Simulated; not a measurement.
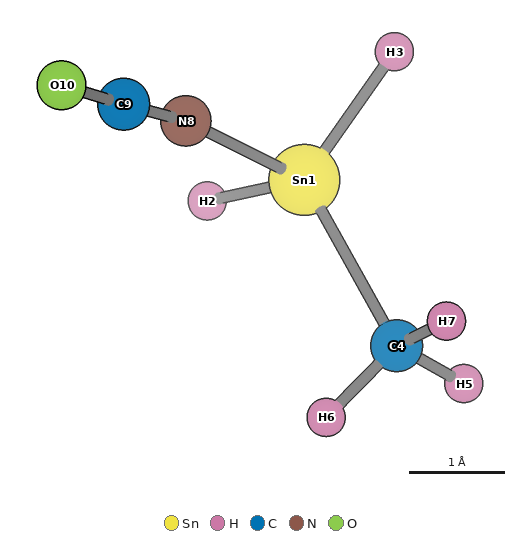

The structure (ball-and-stick view, seen at a tilt; atoms are numbered from 1 in the order of the input). Sticks mark near contacts.

Energy and gradient calculation, with input and output: C$_{2}$H$_{5}$NOSn

- system: C$_{2}$H$_{5}$NOSn (SnH2Me(NCO)), SMILES [H][Sn]([H])([CH3])[N]=C=O
- method: B2PLYP/3-21G, RKS

The geometry comes from this level: GFN2-xTB. Figures and captions count atoms from 1; the log counts them from 0 in places.

Input
```yaml
crystal:
  periodic: [false, false, false]
  atoms:
    - {symbol: Sn, position_ang: [0.793130, 0.044550, 0.637990]}
    - {symbol: H, position_ang: [0.664770, -0.157870, 2.292480]}
    - {symbol: H, position_ang: [2.381060, -0.158670, 0.156110]}
    - {symbol: C, position_ang: [-0.289150, 1.689660, -0.232150]}
    - {symbol: H, position_ang: [0.124210, 2.636780, 0.094530]}
    - {symbol: H, position_ang: [-1.331150, 1.634080, 0.066820]}
    - {symbol: H, position_ang: [-0.228240, 1.629030, -1.314220]}
    - {symbol: "N", position_ang: [-0.057400, -1.609100, -0.043520]}
    - {symbol: C, position_ang: [-0.716280, -2.437440, -0.576620]}
    - {symbol: O, position_ang: [-1.340950, -3.271010, -1.081420]}
basis:
  gaussian: {orbitals: 3-21G-spherical.json}
hamiltonian: {xc: {name: B2PLYP}}
correlation: {frozen_orbitals: {C: 1, H: 0, "N": 1, O: 1, Sn: 18}}
accuracy: high
output: {forces: true, orbitals: {seedname: orbitals}}
```

Run as:
```bash
dft run run.yaml --threads 1 --pin off --max-ram 3480MiB --events-out events.jsonl --progress --plain --runs-dir runs
```

The program's output
```
Functional definition: B2PLYP
  name "B2PLYP"
  parameter a = 0.53
  parameter c = 0.27
  exchange = (1 - a)*b88_x + a*exact_x
  correlation = (1 - c)*lyp_c + c*(mp2_os + mp2_ss)
1694 factors; integrals over basis functions are off by at most 9.8e-8 eV
mean field evaluation 1: about -168863.2734 eV, gradient 4.9e1 eV
mean field evaluation 2: about -168863.5036 eV, gradient 4.9e1 eV
mean field evaluation 4: about -168867.8836 eV, gradient 4.0e0 eV
mean field evaluation 8: about -168867.9305 eV, gradient 8.6e-1 eV
mean field evaluation 16: about -168867.9319 eV, gradient 4.1e-5 eV
mean field -168867.93188042 eV, -6205.7820338101 hartree, gradient 5.2e-8 eV, S^2 0.000000; 0 other end points of the search recorded, 0 dependent functions left out
22 core orbitals not correlated: weight in the atoms' cores, before any rotation towards them, 1.000 or more for the frozen orbitals, at most 0.000 for the correlated occupied ones
reference -168867.93190640 eV, -6205.7820347650 hartree; 19, 19 occupied and 36, 36 virtual orbitals, 1694 factors
second order -16.20218306 eV of doubles, -0.00000000 eV of singles
the calculation of the forces begins
Total energy: -168872.30649583 eV, -6205.9427979612 hartree
Atom 0 at     0.793130     0.044550     0.637990 Å, force    -0.530628     0.011643    -0.424110 eV/Å
Atom 1 at     0.664770    -0.157870     2.292480 Å, force    -0.078405     0.152814     1.195037 eV/Å
Atom 2 at     2.381060    -0.158670     0.156110 Å, force     1.148908     0.151444    -0.334840 eV/Å
Atom 3 at    -0.289150     1.689660    -0.232150 Å, force     0.138503    -0.059136     0.111230 eV/Å
Atom 4 at     0.124210     2.636780     0.094530 Å, force     0.064924     0.307832     0.050606 eV/Å
Atom 5 at    -1.331150     1.634080     0.066820 Å, force    -0.230313     0.021976     0.047632 eV/Å
Atom 6 at    -0.228240     1.629030    -1.314220 Å, force    -0.004159     0.021217    -0.234906 eV/Å
Atom 7 at    -0.057400    -1.609100    -0.043520 Å, force     0.582263     0.984426     0.469369 eV/Å
Atom 8 at    -0.716280    -2.437440    -0.576620 Å, force     1.524803     1.857594     1.234611 eV/Å
Atom 9 at    -1.340950    -3.271010    -1.081420 Å, force    -2.615896    -3.449809    -2.114627 eV/Å
Dipole moment:     0.250418     0.785435     0.200754 e Å
```

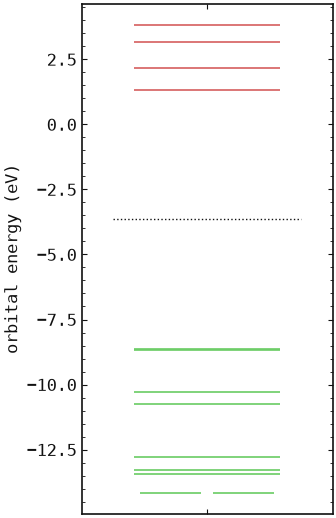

Orbital energies near the frontier; the dotted line parts filled from empty levels, and levels within 0.02 eV of each other stand side by side. Highest filled −8.62 eV, lowest empty 1.33 eV, 9.95 eV apart.

Results in brief

```json
{"quantity": "outcome", "value": "converged"}
{"quantity": "total energy", "value": "−6205.942798 hartree"}
{"quantity": "SCF energy", "value": "−6205.782035 hartree"}
{"quantity": "basis functions", "value": "77"}
{"quantity": "largest force", "value": "4.818 eV/Å"}
{"quantity": "SCF solution under orbital rotations", "value": "stable"}
{"quantity": "HOMO", "value": "−8.62 eV"}
{"quantity": "LUMO", "value": "1.33 eV"}
{"quantity": "dipole moment", "value": "4.08 D"}
{"quantity": "hardware", "value": "1 thread of Intel Xeon @ 2.70GHz, 189 GiB of memory available, shared host"}
{"quantity": "wall time", "value": "33 s"}
{"quantity": "peak memory", "value": "0.31 GiB"}
```
